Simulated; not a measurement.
# Single-point calculation of Al2As

The run: single-point calculation of Al2As (P4/nmm, 6 atoms in the cell). Method and program: DFT, PBE, plane waves, PAW, no spin polarisation.

The structure was made by swapping elements on the sites of another compound; it need not be a known phase. Figures and captions count atoms from 1; the log counts them from 0 in places.

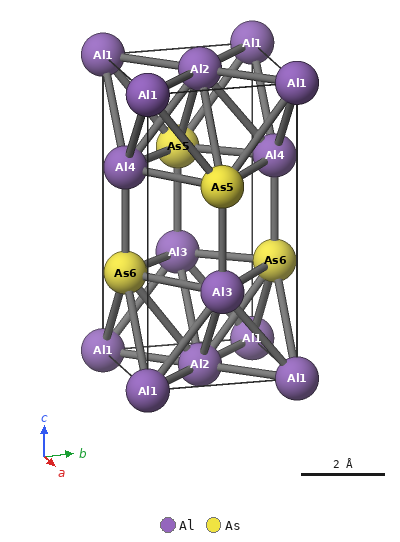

Fig. 1: The input geometry (ball-and-stick view of the cell of the calculation, seen slightly off an axis; atoms are numbered from 1 in the order of the input).

**Results in brief**

```json
{"quantity": "outcome", "value": "converged"}
{"quantity": "space group (tolerance 0.01 Å)", "value": "P4/nmm (129)"}
{"quantity": "electrons treated", "value": "42"}
{"quantity": "free energy", "value": "−11862.2510 eV"}
{"quantity": "Fermi energy", "value": "9.457 eV"}
{"quantity": "gap on the k-point mesh", "value": "none (metallic)"}
{"quantity": "pressure", "value": "2.19 GPa"}
{"quantity": "largest force (length of the vector)", "value": "0.026 eV/Å"}
{"quantity": "hardware", "value": "1 thread of Intel Xeon (Sapphire Rapids), 176 GiB of memory available, shared host"}
{"quantity": "wall time", "value": "16 s"}
{"quantity": "peak memory", "value": "0.51 GiB"}
```

**Remarks**

Settings chosen away from the usual ones: hamiltonian.xc set to pbe (from r2scan); scf.lower_state_search set to standard; accuracy set to high; basis.ecutwfc removed.

**Input file**
```yaml
crystal:
  lattice:
    - [3.7714865774, 0.0, 0.0]
    - [0.0, 3.7714865774, 0.0]
    - [0.0, 0.0, 7.4342100644]
  atoms:
    - { symbol: Al, position: [0.0, 0.0, 0.0] }
    - { symbol: Al, position: [0.5, 0.5, 0.0] }
    - { symbol: Al, position: [0.0, 0.5, 0.3133236005] }
    - { symbol: Al, position: [0.5, 0.0, 0.6866763995] }
    - { symbol: As, position: [0.0, 0.5, 0.6688483956] }
    - { symbol: As, position: [0.5, 0.0, 0.3311516044] }
kpoints:
  mp_grid: { grid: [10, 10, 6] }
hamiltonian:
  xc: pbe
scf:
  occupations: { method: gaussian, width: 0.1 }
  lower_state_search: standard
output:
  forces: true
  eigenvalues: true
  stress: true
accuracy: high
```

Launched with:
```bash
dft run input.yaml --threads 1 --pin off --max-ram 2560MiB --backend cpu --events-out ev --progress --plain --runs-dir out
```

**Log**
```
Engine: dft, x86_64-unknown-linux-gnu
Pseudopotentials: kind: paw
Pseudopotential: Al, paw, valence charge 3, recommended cutoff 420 eV (normal), Al.paw
Pseudopotential: As, paw, valence charge 15, recommended cutoff 420 eV (normal), As.paw
Functional definition: PBE
  parameter kappa = 0.804
  parameter beta = 0.06672455060314922
  exchange = pbe_x(kappa = kappa, mu = beta*pi^2/3)
  correlation = pbe_c(beta = beta)
Crystal: 6 atoms, lattice volume = 105.745 Å³
Basis set: ecut = 420 eV, 2057 PW (Γ), exchange–correlation on 60×60×120 points (8 copies of the dense FFT grid, shifted against one another)
Bands: 27, of which v1, the nominal top of the filled ones, is band 21 counted from 1 (20 counted from 0)
Symmetry: 16 space group operations
Space group: P4/nmm (ITA 129), of the structure as read, at distance tolerance 4.7e-5 Å
k-points: 84 of 600
Non-local potential: Al, projectors of the file, l = 0: 2, l = 1: 2, l = 2: 1
Non-local potential: As, projectors of the file, l = 0: 2, l = 1: 2, l = 2: 3, l = 3: 1
PAW form: soft (Blöchl's): semilocal exchange-correlation on the pseudo side does not see the compensation charge
PAW one-centre angular grid: Al, 110 points (default); XC on 64 Gauss nodes
PAW one-centre angular grid: As, 590 points (default); XC on 64 Gauss nodes
Initial density: superposition of atomic densities (neutral atoms: chi_scale 0, normalization atom), corrected by the library's trained network
Initial wavefunctions: pseudopotential atomic-orbital guess
Functional: x = pbe(κ = 0.804, μ = 0.2195149727645171), c = pbe(β = 0.06672455060314922)
SCF iter   1: F=—  HF=-11862.261491 eV  |F-HF|=—  |Δ(HF+E_count)|=         —  Δρ=3.69e-3  dr2=6.48e-2  ethr=1.77e-3  ⟨swp⟩=7.1  Hψ=11113  notcnv=0  defer=1
preconditioner: auto → Kerker (q_TF=auto, 2.339 Å⁻¹)  [metal: Δε(μ)=0.005 eV  Ē_g=7.580 eV  σ=0.100 eV  W_gap=0.03  n_scr=16 (ndim 8)  ℏωp=16.9 eV  f_vac=0.000  D(μ)=1.79/eV (n_scr^D=8)]
SCF iter   2: F=—  HF=-11862.255208 eV  |F-HF|=—  |Δ(HF+E_count)|=   6.28e-3  Δρ=2.24e-3  dr2=2.70e-2  ethr=1.54e-4  ⟨swp⟩=1.0  Hψ=2942  notcnv=0
SCF iter   3: F=—  HF=-11862.251264 eV  |F-HF|=—  |Δ(HF+E_count)|=   3.94e-3  Δρ=4.19e-4  dr2=4.06e-4  ethr=6.42e-5  ⟨swp⟩=2.0  Hψ=2559  notcnv=0
SCF iter   4: F=—  HF=-11862.251065 eV  |F-HF|=—  |Δ(HF+E_count)|=   1.98e-4  Δρ=1.98e-4  dr2=1.20e-4  ethr=9.67e-7  ⟨swp⟩=2.0  Hψ=3940  notcnv=0
SCF iter   5: F=—  HF=-11862.251024 eV  |F-HF|=—  |Δ(HF+E_count)|=   4.17e-5  Δρ=9.79e-5  dr2=1.45e-5  ethr=2.85e-7  ⟨swp⟩=2.0  Hψ=3940  notcnv=0
SCF iter   6: F=—  HF=-11862.250964 eV  |F-HF|=—  |Δ(HF+E_count)|=   6.02e-5  Δρ=2.78e-5  dr2=1.08e-6  ethr=3.46e-8  ⟨swp⟩=2.0  Hψ=3941  notcnv=0
iter 7 met the thresholds in force, and the SCF goes on for the forces or the stress (scf.convergence.dr2_threshold)
SCF iter   7: F=-11862.250963 eV  HF=-11862.250963 eV  |F-HF|=1.22e-8  |Δ(HF+E_count)|=   4.23e-7  Δρ=5.81e-6  dr2=5.29e-8  ethr=2.38e-10  ⟨swp⟩=6.6  Hψ=10909  notcnv=0
SCF iter   8: F=—  HF=-11862.250963 eV  |F-HF|=—  |Δ(HF+E_count)|=   6.10e-9  Δρ=1.19e-6  dr2=1.40e-9  ethr=1.26e-10  ⟨swp⟩=2.5  Hψ=3500  notcnv=0
SCF iter   9: F=—  HF=-11862.250963 eV  |F-HF|=—  |Δ(HF+E_count)|=  4.17e-10  Δρ=2.47e-7  dr2=6.59e-11  ethr=3.32e-12  ⟨swp⟩=2.1  Hψ=3192  notcnv=0
SCF iter  10: F=-11862.250963 eV  HF=-11862.250963 eV  |F-HF|=0.00e0  |Δ(HF+E_count)|=  2.36e-11  Δρ=3.85e-8  dr2=1.99e-12  ethr=1.00e-12  ⟨swp⟩=4.0  Hψ=7341  notcnv=0
SCF 1 converged in 10 iterations: F = -11862.250963 eV  dr2 = 1.99e-12
  greatest PAW one-centre occupation: 0.999 electrons in one spin orbital (limit 2), on the As atom at site 5 (counted from 0), in its partial waves of l = 2
```

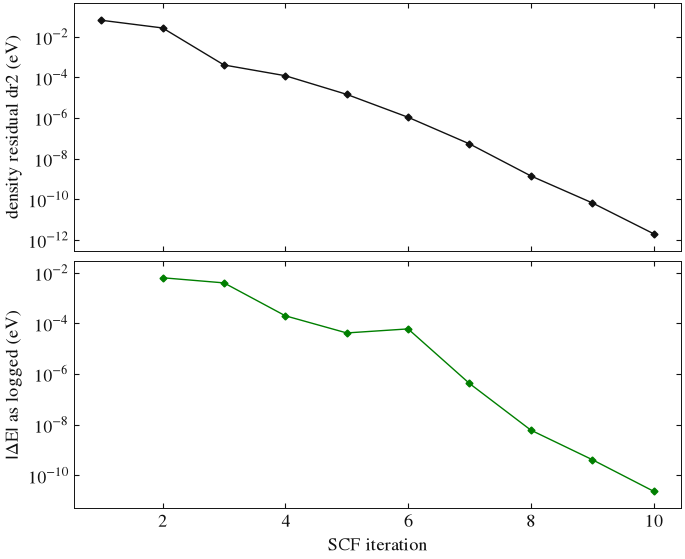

Fig. 2: Convergence of the self-consistent field: density residual dr2 and size of the energy change against the SCF iteration. The residual falls at every step.

```
SCF converged after 10 iterations
Free energy (F): -11862.250963 eV
Harris-Foulkes:  -11862.250963 eV  (|F-HF|=0.00e0)
Internal energy: -11862.242776 eV  (E = F + TS)
E sigma→0 (E₀):  -11862.246869 eV
Entropy (-TS):   -0.008187 eV (-1.365 meV/atom)
Fermi energy:    9.457074 eV
--- Per-component energies (eV) ---
  E_band       = -432.022901
  E_kinetic    = 297.502456
  E_local      = -4358.492294  (includes V_loc(G=0)·N_el)
  E_nonlocal   = -1299.163942
  E_hartree    = 2376.921146
  E_xc         = -318.095582
  E_vxc        = -275.389472  (∫ρ·V_xc dr)
  E_paw        = -5539.364832  (= ΣΔE_a)
  E_vpaw       = 449.678038  (= ΣTr[D̂ρ^β])
  E_aug_tail   = 0.000008  (compensation charges beyond the density's cutoff)
  E_ewald      = -3021.549736
  E_smearing   = -0.008187  (= −TS)
  E_closure    = -0.000000  (closes the sum)
  Σ components = -11862.250963   (vs F -11862.250963, Δ=0.00e0)
--- Forces (eV/Å), atoms counted from 1 ---
  atom   1  Al     0.00000000     0.00000000     0.00000000
  atom   2  Al     0.00000000     0.00000000     0.00000000
  atom   3  Al     0.00000000     0.00000000     0.02592516
  atom   4  Al     0.00000000     0.00000000    -0.02592516
  atom   5  As    -0.00000000     0.00000000    -0.01115345
  atom   6  As    -0.00000000     0.00000000     0.01115345
  max |Σ_I F_I| component: 3.25e-19 eV/Å
--- Stress (GPa, compression-positive) ---
        2.308301       0.000000       0.000000
        0.000000       2.308301       0.000000
        0.000000       0.000000       1.967035
  P = ⅓ Tr σ = 2.1945 GPa (21.945 kbar)
--- Band table (eV; the first three rows and the last of 84) ---
  k-point 0: bands = ["-26.1711", "-26.1696", "-26.1597", "-26.1597", "-26.1597", "-26.1584", "-26.1572", "-26.1572", "-26.1526", "-26.1517", "-3.9112", "-2.3126", "0.4724", "5.1701", "6.4137", "6.4137", "6.7256", "7.9905", "7.9905", "8.8876", "9.7288", "9.8183", "9.9947", "9.9947", "10.0020", "11.8221", "14.0257"]
  k-point 1: bands = ["-26.1711", "-26.1696", "-26.1597", "-26.1597", "-26.1597", "-26.1584", "-26.1572", "-26.1572", "-26.1526", "-26.1517", "-3.8684", "-2.4447", "0.7032", "4.8196", "6.4659", "6.4659", "6.7522", "7.8116", "7.8116", "8.6812", "9.4677", "10.0570", "10.2360", "10.2360", "10.9678", "11.6110", "14.3791"]
  k-point 2: bands = ["-26.1711", "-26.1696", "-26.1597", "-26.1597", "-26.1597", "-26.1584", "-26.1572", "-26.1572", "-26.1526", "-26.1517", "-3.7632", "-2.7023", "1.2166", "4.1077", "6.6059", "6.6059", "6.9175", "7.4739", "7.4739", "7.9978", "10.2014", "10.3010", "10.7039", "10.7039", "11.2306", "12.4405", "13.4945"]
  k-point 83: bands = ["-26.1688", "-26.1688", "-26.1608", "-26.1608", "-26.1608", "-26.1608", "-26.1574", "-26.1574", "-26.1477", "-26.1477", "-1.1925", "-1.1925", "3.4823", "3.4823", "3.6127", "3.6127", "3.8696", "3.8696", "7.5150", "7.5150", "7.9873", "7.9873", "8.1422", "8.1422", "10.3099", "10.3099", "16.5081"]
```

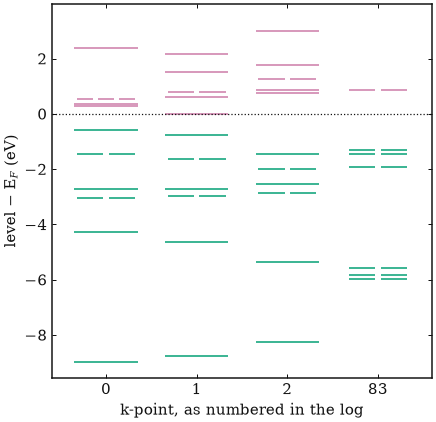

Fig. 3: Kohn–Sham levels near the Fermi level (dotted) at the few k-points that the log prints; levels within 0.02 eV of each other stand side by side. The system is metallic on the full mesh.
